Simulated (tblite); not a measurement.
Geometry relaxation, with input and output: C4H11OPSi

- system: C4H11OPSi
- method: GFN2-xTB geometry optimisation, gas phase (tblite 0.8.0)

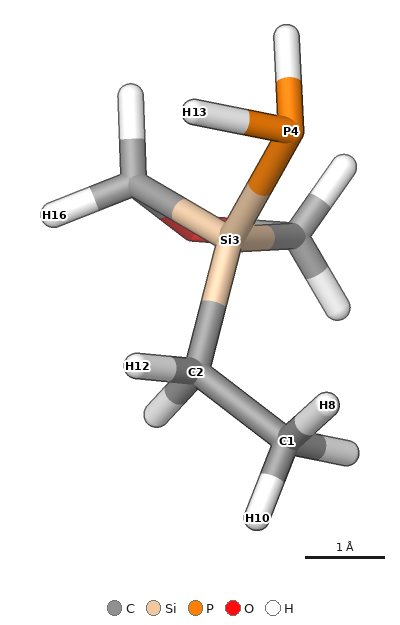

*The starting structure (stick view, seen at an oblique angle; atoms are numbered from 1 in the order of the input).*

Input file:
```
{"job": {"xc": "GFN2-xTB", "basis": "xTB", "kind": "relax"}, "charge": 0, "multiplicity": 1}
C      2.455800    -0.075300     0.379100
C      1.130200    -0.843000     0.346500
Si    -0.386000     0.133500     0.143200
P     -0.886100     1.512100     1.754700
C     -1.799600    -0.834100    -0.562500
O     -1.373100    -0.473100    -1.903900
C     -0.655800     0.747600    -1.586700
H      2.484500     0.646000     1.214700
H      2.605600     0.481300    -0.549900
H      3.285200    -0.763100     0.505100
H      1.198200    -1.591500    -0.450200
H      1.061000    -1.427700     1.287800
H     -1.300100     0.550400     2.732300
H     -2.194100     1.839900     1.354700
H     -2.814000    -0.461900    -0.365800
H     -1.766700    -1.912500    -0.403400
H      0.241700     0.859500    -2.193800
H     -1.295500     1.618000    -1.713700
```

The first line tells a small driver script what to run in tblite; the rest is the geometry in Å.

Hardware: 1 CPU thread, shared host.

Command:
```bash
OMP_NUM_THREADS=1 python <driver script> task.json out
```

The program's output:
```
step      E/eV     max force
  0    -609.81649    2.643
  1    -610.00354    1.541
  2    -610.09263    0.990
  3    -610.15054    0.600
  4    -610.18554    0.420
  5    -610.20196    0.283
  6    -610.21127    0.291
  7    -610.21886    0.239
  8    -610.22360    0.216
  9    -610.22709    0.125
 10    -610.22992    0.157
 11    -610.23270    0.171
 12    -610.23531    0.158
 13    -610.23766    0.137
 14    -610.24002    0.119
 15    -610.24259    0.116
 16    -610.24506    0.115
 17    -610.24710    0.091
 18    -610.24883    0.092
 19    -610.25097    0.130
 20    -610.25436    0.181
 21    -610.25875    0.172
 22    -610.26253    0.132
 23    -610.26501    0.094
 24    -610.26681    0.108
 25    -610.26884    0.114
 26    -610.27147    0.112
 27    -610.27425    0.119
 28    -610.27675    0.111
 29    -610.27901    0.131
 30    -610.28117    0.135
 31    -610.28284    0.104
 32    -610.28381    0.063
 33    -610.28441    0.061
 34    -610.28502    0.059
 35    -610.28585    0.094
 36    -610.28676    0.126
 37    -610.28770    0.107
 38    -610.28848    0.056
 39    -610.28908    0.054
 40    -610.28940    0.051
 41    -610.28990    0.061
 42    -610.29023    0.045
 43    -610.29050    0.047
 44    -610.29073    0.046
 45    -610.29101    0.045
 46    -610.29134    0.052
 47    -610.29167    0.042
 48    -610.29193    0.045
 49    -610.29216    0.047
 50    -610.29247    0.048
 51    -610.29295    0.063
 52    -610.29358    0.062
 53    -610.29418    0.056
 54    -610.29466    0.054
 55    -610.29514    0.055
 56    -610.29579    0.079
 57    -610.29659    0.099
 58    -610.29725    0.079
 59    -610.29781    0.069
 60    -610.29827    0.049
 61    -610.29862    0.047
 62    -610.29888    0.050
 63    -610.29919    0.037
 64    -610.29939    0.026
 65    -610.29953    0.022
 66    -610.29964    0.024
 67    -610.29974    0.024
 68    -610.29986    0.029
 69    -610.29998    0.028
 70    -610.30011    0.035
 71    -610.30031    0.041
 72    -610.30065    0.047
 73    -610.30115    0.066
 74    -610.30170    0.061
 75    -610.30205    0.035
 76    -610.30227    0.039
 77    -610.30242    0.044
 78    -610.30267    0.043
 79    -610.30311    0.043
 80    -610.30352    0.044
 81    -610.30383    0.052
 82    -610.30411    0.055
 83    -610.30438    0.044
 84    -610.30459    0.038
 85    -610.30472    0.028
 86    -610.30482    0.022
 87    -610.30489    0.020
 88    -610.30496    0.020
 89    -610.30508    0.033
 90    -610.30526    0.038
 91    -610.30550    0.039
 92    -610.30580    0.041
 93    -610.30614    0.041
 94    -610.30655    0.051
 95    -610.30696    0.049
 96    -610.30735    0.045
 97    -610.30757    0.030
 98    -610.30779    0.031
 99    -610.30806    0.045
100    -610.30840    0.048
101    -610.30867    0.043
102    -610.30886    0.047
103    -610.30903    0.036
104    -610.30922    0.044
105    -610.30937    0.033
106    -610.30947    0.032
107    -610.30954    0.023
108    -610.30958    0.014
109    -610.30962    0.018
110    -610.30967    0.019
111    -610.30972    0.028
112    -610.30979    0.029
113    -610.30987    0.025
114    -610.30997    0.025
115    -610.31009    0.031
116    -610.31025    0.038
117    -610.31043    0.040
118    -610.31059    0.033
119    -610.31073    0.034
120    -610.31086    0.033
121    -610.31102    0.035
122    -610.31123    0.042
123    -610.31143    0.033
124    -610.31160    0.039
125    -610.31174    0.042
126    -610.31186    0.031
127    -610.31195    0.019
128    -610.31200    0.015
129    -610.31204    0.021
130    -610.31207    0.010
131    -610.31209    0.009
132    -610.31211    0.008
133    -610.31212    0.006
134    -610.31213    0.006
135    -610.31214    0.005
136    -610.31214    0.005
137    -610.31215    0.005
138    -610.31216    0.006
139    -610.31217    0.007
140    -610.31217    0.009
141    -610.31219    0.009
142    -610.31220    0.009
143    -610.31221    0.008
144    -610.31222    0.007
145    -610.31223    0.007
146    -610.31224    0.008
147    -610.31225    0.006
148    -610.31226    0.005
149    -610.31226    0.005
150    -610.31227    0.006
151    -610.31227    0.006
152    -610.31228    0.004
153    -610.31228    0.003
154    -610.31228    0.003
155    -610.31228    0.003
```

Trajectory as extended XYZ (Å, eV, eV/Å), 12 frames, from step=0 to step=155:
```
18
Properties=species:S:1:pos:R:3:forces:R:3 step=0 energy=-609.81649
C     2.4558   -0.0753    0.3791   -0.1280   0.4940   0.1810
C     1.1302   -0.8430    0.3465    1.9800  -1.6030   0.7050
Si   -0.3860    0.1335    0.1432   -0.6480   1.0830   1.0320
P    -0.8861    1.5121    1.7547   -0.5020   0.7450   1.6030
C    -1.7996   -0.8341   -0.5625   -0.7830  -0.9770  -0.8580
O    -1.3731   -0.4731   -1.9039   -0.0690   0.4130   0.6650
C    -0.6558    0.7476   -1.5867    0.0930  -0.0350  -1.2470
H     2.4845    0.6460    1.2147   -0.1170  -0.3150  -0.3680
H     2.6056    0.4813   -0.5499   -0.0390  -0.0970   0.1690
H     3.2852   -0.7631    0.5051    0.0570  -0.0420  -0.0060
H     1.1982   -1.5915   -0.4502   -0.0120   0.0480   0.0050
H     1.0610   -1.4277    1.2878    0.0380   0.2240  -0.3560
H    -1.3001    0.5504    2.7323    0.1630   0.4880  -0.7160
H    -2.1941    1.8399    1.3547    0.3700  -0.2990   0.0900
H    -2.8140   -0.4619   -0.3658    0.1350  -0.1170  -0.0760
H    -1.7667   -1.9125   -0.4034   -0.2700  -0.0770  -0.3420
H     0.2417    0.8595   -2.1938   -0.1850  -0.0330  -0.3690
H    -1.2955    1.6180   -1.7137   -0.0840   0.0990  -0.1120
18
Properties=species:S:1:pos:R:3:forces:R:3 step=14 energy=-610.24002
C     2.4735   -0.0736    0.4015   -0.0480  -0.0260   0.0050
C     1.1847   -0.8919    0.4025   -0.0200   0.0110  -0.0070
Si   -0.3938    0.1689    0.2045   -0.0750   0.0790  -0.0070
P    -0.8775    1.6134    1.8760    0.0120  -0.0630  -0.0170
C    -1.8202   -0.8627   -0.6015    0.0110  -0.0160  -0.0390
O    -1.4175   -0.4328   -1.9034   -0.1000   0.0560   0.0010
C    -0.6592    0.7483   -1.6268   -0.0140  -0.0570  -0.0010
H     2.4741    0.6443    1.2212   -0.0100  -0.0270  -0.0620
H     2.5789    0.4681   -0.5367    0.0030   0.0090   0.0720
H     3.3365   -0.7283    0.5172   -0.0180   0.0380   0.0030
H     1.1968   -1.5940   -0.4338    0.1000  -0.0310   0.0560
H     1.1330   -1.4834    1.3196   -0.0110   0.0440  -0.0450
H    -1.3069    0.5997    2.7227    0.0450   0.0400  -0.0140
H    -2.1707    1.8407    1.4239    0.0410   0.0120   0.0110
H    -2.8338   -0.5059   -0.3742    0.0570  -0.0620  -0.0200
H    -1.8075   -1.9519   -0.5515   -0.0340   0.0170  -0.0130
H     0.1862    0.8066   -2.3144   -0.0290   0.0170   0.0460
H    -1.2854    1.6409   -1.7586    0.0880  -0.0410   0.0310
18
Properties=species:S:1:pos:R:3:forces:R:3 step=28 energy=-610.27675
C     2.4351   -0.0385    0.4383    0.0050   0.0410   0.0020
C     1.1848   -0.9143    0.4216    0.0060   0.0410   0.0240
Si   -0.4319    0.0828    0.1608    0.0910  -0.0010  -0.0640
P    -0.7502    1.5792    1.8181    0.0260   0.0490   0.0110
C    -1.8822   -0.9016   -0.6753    0.0430  -0.0070   0.0510
O    -1.6107   -0.3063   -1.9436   -0.0870   0.0080   0.0340
C    -0.6834    0.7389   -1.6374   -0.0430  -0.0250  -0.0750
H     2.3958    0.6790    1.2539   -0.0550   0.0130   0.0530
H     2.5399    0.5199   -0.4875   -0.0450  -0.0130  -0.0650
H     3.3282   -0.6485    0.5649   -0.0310  -0.0110   0.0250
H     1.2921   -1.6665   -0.3632   -0.0560   0.0220   0.0790
H     1.1175   -1.4368    1.3775    0.0190  -0.0830  -0.0550
H    -1.1711    0.6397    2.7431    0.0190  -0.0490   0.0070
H    -2.0550    1.9008    1.4786    0.0130  -0.0240  -0.0370
H    -2.8915   -0.6460   -0.3299    0.0390  -0.0020  -0.0470
H    -1.8104   -1.9887   -0.7529   -0.0070   0.0120   0.0150
H     0.1509    0.6969   -2.3385    0.0490   0.0190   0.0080
H    -1.1667    1.7164   -1.7402    0.0150   0.0090   0.0320
18
Properties=species:S:1:pos:R:3:forces:R:3 step=42 energy=-610.29023
C     2.3910   -0.0144    0.4689    0.0050   0.0050   0.0010
C     1.1778   -0.9376    0.4414    0.0260  -0.0010  -0.0130
Si   -0.4205    0.0582    0.1300    0.0210   0.0380   0.0130
P    -0.6702    1.5711    1.7832   -0.0330  -0.0250  -0.0070
C    -1.8915   -0.9025   -0.6852   -0.0050   0.0070  -0.0180
O    -1.7162   -0.2222   -1.9283   -0.0100   0.0270  -0.0100
C    -0.6910    0.7375   -1.6570    0.0060   0.0010   0.0020
H     2.2976    0.7174    1.2697   -0.0130  -0.0180   0.0040
H     2.4778    0.5255   -0.4713    0.0360  -0.0130   0.0060
H     3.3046   -0.5850    0.6264   -0.0040   0.0260   0.0130
H     1.3156   -1.6909   -0.3340   -0.0060  -0.0140  -0.0090
H     1.1058   -1.4663    1.3929   -0.0010  -0.0010  -0.0160
H    -1.0650    0.6231    2.7153    0.0130   0.0160  -0.0020
H    -1.9814    1.8883    1.4674   -0.0030   0.0000   0.0110
H    -2.8912   -0.7095   -0.2850   -0.0090  -0.0030   0.0140
H    -1.7818   -1.9797   -0.8305   -0.0110  -0.0110   0.0140
H     0.1187    0.6385   -2.3833    0.0030  -0.0240   0.0030
H    -1.0889    1.7548   -1.7320   -0.0160  -0.0080  -0.0050
18
Properties=species:S:1:pos:R:3:forces:R:3 step=56 energy=-610.29579
C     2.3938   -0.0105    0.4921    0.0090   0.0060   0.0180
C     1.1912   -0.9413    0.4076   -0.0320  -0.0030   0.0060
Si   -0.4036    0.0661    0.1108   -0.0730  -0.0200  -0.0210
P    -0.6806    1.5770    1.7616    0.0470   0.0240   0.0000
C    -1.9010   -0.8855   -0.6682   -0.0020   0.0020   0.0090
O    -1.7761   -0.1809   -1.9047    0.0040   0.0070   0.0350
C    -0.7001    0.7340   -1.6755    0.0120  -0.0070  -0.0320
H     2.2299    0.7341    1.2685    0.0350   0.0240   0.0300
H     2.5477    0.5116   -0.4487    0.0010  -0.0100  -0.0110
H     3.2979   -0.5652    0.7312    0.0300  -0.0070   0.0040
H     1.3399   -1.6780   -0.3815    0.0200   0.0260  -0.0330
H     1.1052   -1.4963    1.3421   -0.0170  -0.0030   0.0210
H    -1.0096    0.6238    2.7111    0.0070  -0.0200   0.0130
H    -2.0107    1.8396    1.4837   -0.0230  -0.0100  -0.0170
H    -2.8865   -0.7035   -0.2269    0.0280  -0.0250  -0.0180
H    -1.7878   -1.9619   -0.8299   -0.0310   0.0460  -0.0070
H     0.0900    0.5759   -2.4136    0.0080  -0.0110  -0.0130
H    -1.0486    1.7671   -1.7713   -0.0200  -0.0200   0.0150
18
Properties=species:S:1:pos:R:3:forces:R:3 step=70 energy=-610.30011
C     2.3934    0.0038    0.5386   -0.0070  -0.0040  -0.0020
C     1.1999   -0.9348    0.3953    0.0000  -0.0050   0.0010
Si   -0.4048    0.0547    0.0846    0.0290   0.0020  -0.0170
P    -0.6555    1.5808    1.7252   -0.0110   0.0040  -0.0010
C    -1.9272   -0.8771   -0.6684   -0.0010   0.0170   0.0010
O    -1.8689   -0.1103   -1.8713    0.0030  -0.0120  -0.0210
C    -0.7172    0.7205   -1.6997   -0.0100  -0.0050  -0.0070
H     2.1935    0.7627    1.2941    0.0000  -0.0220   0.0180
H     2.5947    0.5109   -0.4021   -0.0020   0.0030   0.0080
H     3.2871   -0.5441    0.8315   -0.0130  -0.0020  -0.0080
H     1.3860   -1.6430   -0.4123    0.0000   0.0100  -0.0020
H     1.0890   -1.5201    1.3090    0.0090   0.0110   0.0080
H    -0.9068    0.6267    2.7001    0.0060   0.0080  -0.0050
H    -2.0061    1.7910    1.4994    0.0030  -0.0060   0.0080
H    -2.8963   -0.7321   -0.1841   -0.0050  -0.0250   0.0240
H    -1.8075   -1.9422   -0.8876   -0.0060   0.0160   0.0040
H     0.0328    0.4860   -2.4603    0.0020   0.0140   0.0010
H    -0.9948    1.7729   -1.8038    0.0050  -0.0030  -0.0100
18
Properties=species:S:1:pos:R:3:forces:R:3 step=84 energy=-610.30459
C     2.3962    0.0010    0.6081    0.0050   0.0030   0.0110
C     1.2063   -0.9214    0.3745    0.0010   0.0040  -0.0040
Si   -0.3843    0.0800    0.0331   -0.0180  -0.0060  -0.0130
P    -0.6569    1.6161    1.6626    0.0320   0.0050  -0.0190
C    -1.9326   -0.8579   -0.6539   -0.0180  -0.0080  -0.0120
O    -1.9498   -0.0657   -1.8424    0.0200  -0.0060   0.0180
C    -0.7516    0.7108   -1.7554   -0.0030   0.0060  -0.0110
H     2.1807    0.7018    1.4137   -0.0050  -0.0010   0.0020
H     2.6227    0.5739   -0.2876   -0.0090   0.0050  -0.0010
H     3.2802   -0.5722    0.8808    0.0060   0.0040   0.0030
H     1.4276   -1.6017   -0.4475   -0.0090  -0.0010  -0.0090
H     1.0539   -1.5347    1.2638   -0.0030  -0.0150  -0.0120
H    -0.7496    0.6529    2.6559   -0.0030   0.0110   0.0150
H    -2.0326    1.6985    1.5299   -0.0100  -0.0030   0.0030
H    -2.8761   -0.7423   -0.1142   -0.0030  -0.0040  -0.0090
H    -1.8101   -1.9163   -0.9037    0.0120   0.0110   0.0130
H    -0.0496    0.4130   -2.5405    0.0030   0.0010   0.0140
H    -0.9831    1.7704   -1.8891    0.0020  -0.0060   0.0090
18
Properties=species:S:1:pos:R:3:forces:R:3 step=98 energy=-610.30779
C     2.3820   -0.0079    0.6383    0.0050   0.0030  -0.0120
C     1.1981   -0.9228    0.3491    0.0060   0.0020   0.0110
Si   -0.3918    0.0896    0.0321   -0.0170  -0.0250   0.0000
P    -0.6454    1.6617    1.6297   -0.0120  -0.0170  -0.0030
C    -1.9344   -0.8652   -0.6498    0.0250   0.0040   0.0100
O    -1.9402   -0.0988   -1.8541    0.0030  -0.0010  -0.0230
C    -0.7577    0.7002   -1.7633    0.0180   0.0040   0.0150
H     2.1669    0.6355    1.4905   -0.0080  -0.0050   0.0040
H     2.5952    0.6272   -0.2176   -0.0060   0.0130  -0.0120
H     3.2756   -0.5874    0.8620   -0.0080  -0.0060   0.0210
H     1.4297   -1.5620   -0.5034   -0.0120   0.0160   0.0030
H     1.0392   -1.5802    1.2052    0.0030  -0.0120  -0.0090
H    -0.6679    0.7426    2.6693    0.0140   0.0010  -0.0280
H    -2.0282    1.6823    1.5454    0.0020   0.0260   0.0120
H    -2.8901   -0.7521   -0.1311    0.0280   0.0040   0.0060
H    -1.7893   -1.9266   -0.8730   -0.0190  -0.0020  -0.0060
H    -0.0438    0.4143   -2.5421   -0.0150   0.0000   0.0160
H    -1.0066    1.7558   -1.8990   -0.0090  -0.0050  -0.0060
18
Properties=species:S:1:pos:R:3:forces:R:3 step=112 energy=-610.30979
C     2.3651   -0.0083    0.6731   -0.0020   0.0000   0.0030
C     1.1979   -0.9243    0.3274   -0.0030   0.0080  -0.0040
Si   -0.3944    0.0873    0.0229    0.0010   0.0000  -0.0010
P    -0.6295    1.6889    1.5924   -0.0010  -0.0110   0.0000
C    -1.9354   -0.8719   -0.6473   -0.0220  -0.0010  -0.0190
O    -1.9520   -0.1066   -1.8528    0.0100  -0.0020   0.0010
C    -0.7660    0.6893   -1.7721   -0.0050   0.0030  -0.0080
H     2.1234    0.6036    1.5417    0.0030  -0.0060  -0.0010
H     2.5877    0.6587   -0.1564    0.0010  -0.0020   0.0050
H     3.2593   -0.5863    0.8984   -0.0020   0.0050   0.0080
H     1.4472   -1.5185   -0.5520    0.0020   0.0000   0.0040
H     1.0340   -1.6249    1.1475    0.0070   0.0070  -0.0020
H    -0.5779    0.7913    2.6466    0.0090  -0.0090   0.0130
H    -2.0151    1.6802    1.5797    0.0090   0.0070  -0.0090
H    -2.8848   -0.7562   -0.1194   -0.0070   0.0050   0.0100
H    -1.7983   -1.9335   -0.8733    0.0070  -0.0040   0.0100
H    -0.0575    0.3935   -2.5509    0.0050  -0.0010  -0.0100
H    -1.0121    1.7439   -1.9172   -0.0110   0.0020   0.0000
18
Properties=species:S:1:pos:R:3:forces:R:3 step=126 energy=-610.31186
C     2.3572   -0.0092    0.7064   -0.0070   0.0030   0.0020
C     1.2016   -0.9126    0.2957   -0.0130  -0.0060  -0.0030
Si   -0.3949    0.0977    0.0042   -0.0260   0.0100   0.0130
P    -0.5865    1.6907    1.5907    0.0040  -0.0180  -0.0010
C    -1.9412   -0.8753   -0.6409    0.0180   0.0010   0.0180
O    -1.9154   -0.1933   -1.8947   -0.0010  -0.0120   0.0030
C    -0.7847    0.6765   -1.7958    0.0010   0.0000  -0.0020
H     2.0893    0.5681    1.5905    0.0070   0.0050   0.0120
H     2.6024    0.6903   -0.0888    0.0000  -0.0050  -0.0060
H     3.2451   -0.5949    0.9362    0.0020   0.0040  -0.0010
H     1.4704   -1.4691   -0.6021    0.0100  -0.0010  -0.0090
H     1.0265   -1.6480    1.0823   -0.0020  -0.0040   0.0040
H    -0.5337    0.7831    2.6376    0.0030   0.0030  -0.0140
H    -1.9713    1.7065    1.6003   -0.0050   0.0020  -0.0090
H    -2.8947   -0.6984   -0.1346    0.0110   0.0010  -0.0070
H    -1.8296   -1.9528   -0.7919   -0.0050   0.0110  -0.0020
H    -0.0521    0.4323   -2.5698   -0.0030   0.0010  -0.0090
H    -1.0970    1.7147   -1.9369    0.0060   0.0060   0.0100
18
Properties=species:S:1:pos:R:3:forces:R:3 step=140 energy=-610.31217
C     2.3567   -0.0108    0.7063   -0.0030   0.0020  -0.0030
C     1.2007   -0.9130    0.2928    0.0010  -0.0010   0.0000
Si   -0.3951    0.0999    0.0064    0.0030   0.0010  -0.0040
P    -0.5820    1.6890    1.5944    0.0020   0.0010   0.0000
C    -1.9377   -0.8763   -0.6368    0.0020   0.0000   0.0000
O    -1.8922   -0.2220   -1.9047   -0.0010   0.0010  -0.0050
C    -0.7843    0.6757   -1.7950    0.0020   0.0000   0.0060
H     2.0920    0.5645    1.5932    0.0020  -0.0080   0.0010
H     2.5992    0.6908   -0.0880    0.0030  -0.0010   0.0000
H     3.2458   -0.5970    0.9312   -0.0040   0.0060   0.0010
H     1.4702   -1.4635   -0.6088    0.0020  -0.0010   0.0020
H     1.0261   -1.6532    1.0752    0.0010   0.0010   0.0000
H    -0.5453    0.7740    2.6347   -0.0020   0.0030   0.0010
H    -1.9668    1.7196    1.5924    0.0000  -0.0010  -0.0030
H    -2.8943   -0.6791   -0.1443    0.0000   0.0000   0.0020
H    -1.8363   -1.9571   -0.7652   -0.0030  -0.0030  -0.0010
H    -0.0445    0.4564   -2.5694   -0.0070   0.0040   0.0030
H    -1.1208    1.7083   -1.9260    0.0020  -0.0030   0.0010
18
Properties=species:S:1:pos:R:3:forces:R:3 step=155 energy=-610.31228
C     2.3575   -0.0121    0.7101   -0.0010   0.0000   0.0000
C     1.2048   -0.9153    0.2901    0.0010  -0.0010   0.0000
Si   -0.3919    0.0959    0.0041   -0.0010   0.0010   0.0030
P    -0.5799    1.6903    1.5871    0.0000   0.0000  -0.0030
C    -1.9383   -0.8775   -0.6354    0.0000   0.0000  -0.0020
O    -1.8889   -0.2293   -1.9065   -0.0020   0.0000   0.0010
C    -0.7873    0.6757   -1.7940   -0.0020   0.0000  -0.0010
H     2.0903    0.5559    1.6007    0.0010  -0.0010   0.0010
H     2.5992    0.6954   -0.0793    0.0000  -0.0010   0.0000
H     3.2482   -0.5966    0.9325   -0.0010   0.0010   0.0000
H     1.4782   -1.4624   -0.6124    0.0000   0.0000  -0.0010
H     1.0295   -1.6583    1.0697    0.0010  -0.0010   0.0000
H    -0.5460    0.7810    2.6323   -0.0010  -0.0020   0.0020
H    -1.9647    1.7205    1.5810    0.0010   0.0010  -0.0010
H    -2.8931   -0.6712   -0.1429    0.0010   0.0000   0.0010
H    -1.8456   -1.9595   -0.7595    0.0020   0.0000   0.0000
H    -0.0496    0.4671   -2.5727    0.0020   0.0000  -0.0020
H    -1.1312    1.7068   -1.9166   -0.0010   0.0010   0.0000
```

Results in brief:

```json
{"quantity": "outcome", "value": "converged"}
{"quantity": "total energy", "value": "−610.3123 eV"}
{"quantity": "wall time", "value": "1.3 s"}
{"quantity": "peak memory", "value": "0.18 GiB"}
```

Hardware used: one thread of Intel Xeon Platinum 8581C. The machine was shared with other jobs.
